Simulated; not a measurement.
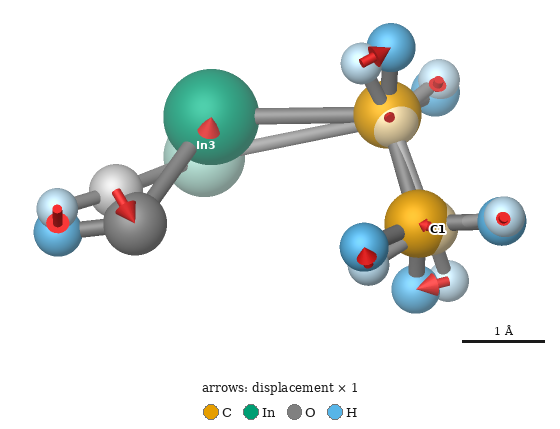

This is a relaxation of C2H6InO (multiplicity 2). The starting structure is drawn faded, the final one solid; red arrows show the displacements, at their true length. The two geometries are superimposed by the best rigid fit.

A ball-and-stick model, seen at a tilt.

The start comes from GFN2-xTB.

All numbers below come from UKS PBE0-D4/def2-TZVP.

Input
```yaml
crystal:
  periodic: [false, false, false]
  atoms:
    - {symbol: C, position_ang: [-1.270400, 0.433780, -0.012730]}
    - {symbol: C, position_ang: [-0.457340, -0.459420, 0.855930]}
    - {symbol: In, position_ang: [1.369790, -1.500940, -0.704180]}
    - {symbol: O, position_ang: [2.454050, 0.095650, -0.997850]}
    - {symbol: H, position_ang: [-1.809380, -0.132570, -0.773310]}
    - {symbol: H, position_ang: [-2.013460, 0.977310, 0.583040]}
    - {symbol: H, position_ang: [-0.636120, 1.172070, -0.501590]}
    - {symbol: H, position_ang: [-0.965890, -1.327110, 1.257490]}
    - {symbol: H, position_ang: [0.192370, 0.039760, 1.561020]}
    - {symbol: H, position_ang: [3.136390, 0.701470, -1.267820]}
basis:
  gaussian: {orbitals: def2-TZVP}
magnetization: {spin_polarized: true, initial_magnetization: 1}
hamiltonian: {xc: pbe0, dispersion: d4}
relax: {f_tol: 0.005, max_steps: 150}
```

Launched with:
```bash
dft run in.yaml --threads 4 --pin off --events-out ev --progress --plain --max-ram 10444MiB
```

> What happened in the run?

The atom that moves furthest after the best rigid fit is In3 (0.71 Å). Largest moves by element: In 0.71 Å, H 0.62 Å, O 0.49 Å, C 0.15 Å. Some distances before and after: C2–In3 2.619 → 2.244 Å, In3–O4 1.952 → 2.019 Å, C1–C2 1.488 → 1.514 Å, O4–H10 0.952 → 0.959 Å. Among the angles between lasting bonds that change: In3–O4–H10 164.1° → 116.0°, C2–In3–O4 98.7° → 106.7°, H8–C2–H9 114.2° → 108.7°. Among other motions, groups turn about C2–In3 by about 40°. After 22 accepted moves (23 points after the start) the energy has fallen by 0.370 eV. Largest force component: 0.77 eV/Å at the start, 0.0012 eV/Å at the end. The line search rejected the trial step at point 9 of the run, counted from 0.

Cost: a run of the PBE0-D4/def2-TZVP relaxation behind this (10 atoms in its input) took 70 s of wall time on 4 threads of Intel Xeon Platinum 8488C. The host was shared, and the program was a development build.
